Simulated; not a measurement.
# C2H9AlO: a changed input and its effect

System: C2H9AlO.
Method of run 1: RKS SPW92 (LDA)/def2-TZVPP.

The geometry comes from this level: PBE0-D4/def2-TZVP. Text and figures count atoms from 1; the logs count them from 0 in places.

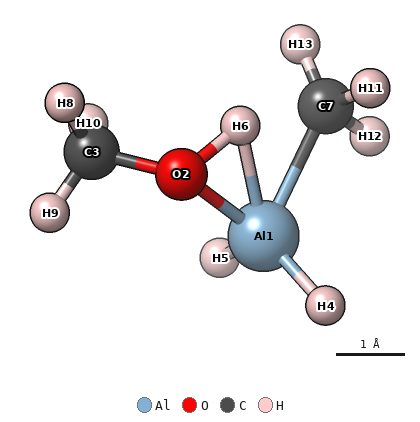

The structure as given in the input (ball-and-stick view, seen at a tilt; atoms are numbered from 1 in the order of the input). Sticks mark near contacts. Bond lengths as drawn: Al–C 2.13 Å, Al–H 1.58 to 1.80 Å, Al–O 1.86 Å, C–H 1.09 to 1.10 Å, C–O 1.41 Å and H–O 1.20 Å.

## Input file, run 1
```yaml
crystal:
  periodic: [false, false, false]
  atoms:
    - {symbol: Al, position_ang: [-0.942571, -0.281012, 0.876731]}
    - {symbol: O, position_ang: [0.531904, 0.780087, 0.461761]}
    - {symbol: C, position_ang: [0.529525, 1.867576, -0.443184]}
    - {symbol: H, position_ang: [-1.025415, -0.701404, 2.400839]}
    - {symbol: H, position_ang: [-2.210090, 0.175417, 0.033369]}
    - {symbol: H, position_ang: [0.617918, -0.319630, -0.009956]}
    - {symbol: C, position_ang: [0.204237, -1.712166, -0.205149]}
    - {symbol: H, position_ang: [1.558449, 2.153258, -0.671030]}
    - {symbol: H, position_ang: [0.020686, 2.719625, 0.012602]}
    - {symbol: H, position_ang: [0.011387, 1.614954, -1.374605]}
    - {symbol: H, position_ang: [0.981176, -2.264008, 0.326649]}
    - {symbol: H, position_ang: [-0.709403, -2.325610, -0.133132]}
    - {symbol: H, position_ang: [0.432197, -1.707188, -1.274894]}
basis:
  gaussian: {orbitals: def2-TZVPP}
hamiltonian: {xc: lda}
```

Launched with:
```bash
dft run in.yaml --threads 4 --pin off --events-out ev --progress --plain --max-ram 9574MiB
```

Hardware: 4 threads of Arm Neoverse N1, 23 GiB of memory available, shared host.

## Output (run 1)
```
Functional definition: SPW92
  exchange = slater_x
  correlation = pw_c
1311 factors; their error is unknown
mean field evaluation 1: about -10786.3947 eV, gradient 8.3e1 eV
mean field evaluation 2: about -10757.8230 eV, gradient 1.3e2 eV
mean field evaluation 4: about -10800.7736 eV, gradient 1.5e1 eV
mean field evaluation 8: about -10801.2058 eV, gradient 2.8e-1 eV
mean field evaluation 16: about -10801.1832 eV, gradient 2.1e-4 eV
mean field -10801.18315417 eV, -396.9361596109 hartree, gradient 4.8e-5 eV, S^2 0.000000; 0 other end points of the search recorded, 0 dependent functions left out
reference -10801.18320241 eV, -396.9361613836 hartree; 21, 21 occupied and 240, 240 virtual orbitals, 1311 factors
Total energy: -10801.18320241 eV, -396.9361613836 hartree
```

The input of run 2 differs as follows (lines with − go, lines with + come):
```diff
-    - {symbol: Al, position_ang: [-0.942571, -0.281012, 0.876731]}
-    - {symbol: O, position_ang: [0.531904, 0.780087, 0.461761]}
-    - {symbol: C, position_ang: [0.529525, 1.867576, -0.443184]}
-    - {symbol: H, position_ang: [-1.025415, -0.701404, 2.400839]}
-    - {symbol: H, position_ang: [-2.210090, 0.175417, 0.033369]}
-    - {symbol: H, position_ang: [0.617918, -0.319630, -0.009956]}
-    - {symbol: C, position_ang: [0.204237, -1.712166, -0.205149]}
-    - {symbol: H, position_ang: [1.558449, 2.153258, -0.671030]}
-    - {symbol: H, position_ang: [0.020686, 2.719625, 0.012602]}
-    - {symbol: H, position_ang: [0.011387, 1.614954, -1.374605]}
-    - {symbol: H, position_ang: [0.981176, -2.264008, 0.326649]}
-    - {symbol: H, position_ang: [-0.709403, -2.325610, -0.133132]}
-    - {symbol: H, position_ang: [0.432197, -1.707188, -1.274894]}
+    - {symbol: Al, position_ang: [-0.998557, 0.141681, 0.997180]}
+    - {symbol: O, position_ang: [0.187951, 1.305168, 0.679661]}
+    - {symbol: C, position_ang: [0.373074, 2.208337, -0.369152]}
+    - {symbol: H, position_ang: [-0.846487, -0.667614, 2.342010]}
+    - {symbol: H, position_ang: [-2.251624, 0.056003, 0.027828]}
+    - {symbol: H, position_ang: [0.971091, -1.152049, -0.115562]}
+    - {symbol: C, position_ang: [0.444942, -2.085781, -0.331352]}
+    - {symbol: H, position_ang: [1.282762, 1.962169, -0.928882]}
+    - {symbol: H, position_ang: [0.488801, 3.223603, 0.024808]}
+    - {symbol: H, position_ang: [-0.467209, 2.213599, -1.076249]}
+    - {symbol: H, position_ang: [0.589694, -2.783744, 0.491075]}
+    - {symbol: H, position_ang: [-0.625913, -1.920833, -0.487998]}
+    - {symbol: H, position_ang: [0.851474, -2.500639, -1.253367]}
```

How does run 2 compare with run 1?

With the same method and basis, run 2 lies 20.7 kcal/mol lower.

## Output (run 2)
```
Functional definition: SPW92
  exchange = slater_x
  correlation = pw_c
1311 factors; their error is unknown
mean field evaluation 1: about -10785.1507 eV, gradient 9.0e1 eV
mean field evaluation 2: about -10713.0207 eV, gradient 1.9e2 eV
mean field evaluation 4: about -10801.7834 eV, gradient 1.2e1 eV
mean field evaluation 8: about -10802.1068 eV, gradient 8.1e-2 eV
mean field evaluation 16: about -10802.0825 eV, gradient 2.7e-5 eV
mean field -10802.08252698 eV, -396.9692109521 hartree, gradient 2.7e-5 eV, S^2 0.000000; 0 other end points of the search recorded, 0 dependent functions left out
reference -10802.08257686 eV, -396.9692127852 hartree; 21, 21 occupied and 240, 240 virtual orbitals, 1311 factors
Total energy: -10802.08257686 eV, -396.9692127852 hartree
```

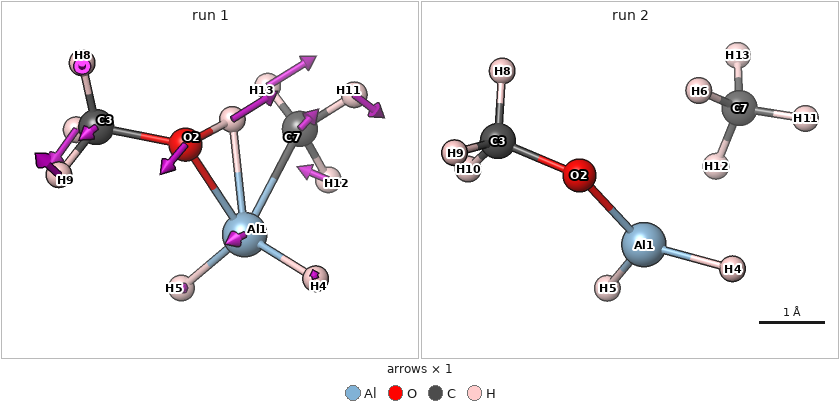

The two input geometries at one scale (ball-and-stick view, seen at a tilt). The pink arrows on the first give the shifts of the atoms after the best rigid fit, at true length. The largest move after the best rigid fit is that of H13, 0.92 Å. Largest moves by element: H 0.92 Å, O 0.68 Å, C 0.47 Å, Al 0.44 Å. Among the contacts that change: O2–H6 1.200 → 2.699 Å, Al1–C7 2.129 → 2.968 Å, Al1–H6 1.795 → 2.606 Å, H6–C7 1.466 → 1.093 Å.

## The two runs side by side

```csv
quantity,run 1,run 2
outcome,converged,converged
total energy (hartree),−396.936161,−396.969213
basis functions,261,261
wall time (shared host),1.9 s,1.6 s
```
